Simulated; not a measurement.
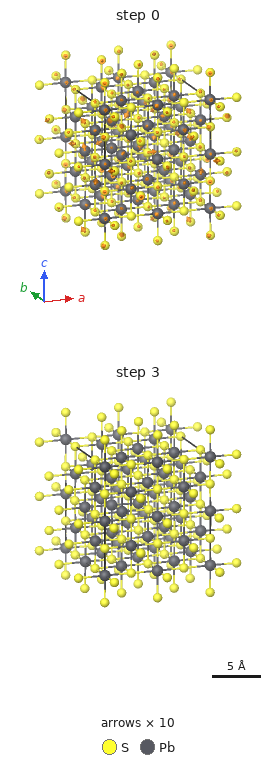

The structure of a defect cell of composition S31Pb33 (cell charge −2) before (top) and after (bottom) a relaxation, at one scale. The orange arrows give the displacements, magnified 10 times.

A ball-and-stick model of the cell of the calculation, seen slightly off an axis.

Computed with DFT, PBEsol, PAW, plane waves. Set-up: plane-wave cutoff 420 eV; k-point mesh 1 × 1 × 1; mesh shifted by (0.25, 0.25, 0.25); no spin polarisation; atoms relaxed in a fixed cell; force threshold 0.03 eV/Å; at most 80 steps.

**Summarise the run.**

Over 3 geometry steps the energy falls by 0.298 eV per cell of the calculation. The largest force component goes from 0.34 to 0.024 eV/Å. The largest move is that of an S atom, 0.11 Å along [3 −2 1]. By element the largest moves are S 0.11 Å, Pb 0.10 Å. The cell stays as it was. Some distances before and after: Pb–S 2.899 → 3.005 Å, Pb–S 3.052 → 2.949 Å, Pb–S 3.007 → 2.912 Å, Pb–S 2.873 → 2.959 Å. Bond angles that change, for instance: Pb–S–Pb 91.9° → 87.6°, Pb–S–Pb 89.3° → 93.3°, S–Pb–S 89.0° → 92.7°.

Limits of the set-up: the cell is charged, on a uniform background, and energies carry no finite-size correction.

Time and hardware: the PBEsol relaxation behind this (64 atoms in its input) took 4.5 s (wall time) on one NVIDIA GB200 GPU, with 8 threads of Arm Neoverse V2. Command: `dft run in.yaml --threads 8 --pin off --max-ram 118750MiB --runs-dir r --events-out ev --progress --plain --backend cuda --devices 0, --max-vram 170GiB`. The host was shared, so the time is rough. The program was a development build.
